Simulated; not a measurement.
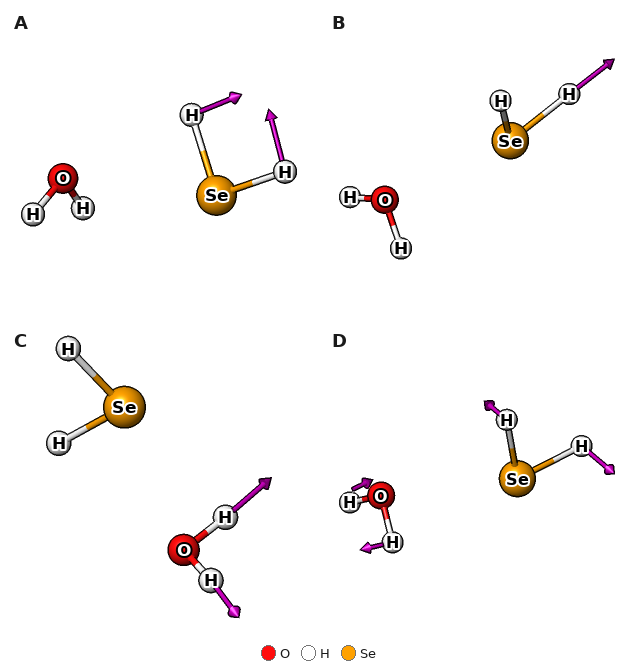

4 normal modes of one molecule or complex, as arrows. Harmonic vibrations computed with RKS PBE0-D4/def2-TZVP at a stationary point of the same level.

### Match the panels to the wavenumbers 305 cm⁻¹, 1059 cm⁻¹, 2443 cm⁻¹, 3846 cm⁻¹.

A: 1059 cm⁻¹, H–Se–H bending
B: 2443 cm⁻¹, Se–H stretching
C: 3846 cm⁻¹, in-phase stretching of 2 O–H bonds
D: 305 cm⁻¹

The PBE0-D4/def2-TZVP vibrational analysis behind this (6 atoms in its input) took 37 s on 2 threads of Arm Neoverse V1. The host was shared, so the time is rough. The program was a development build.
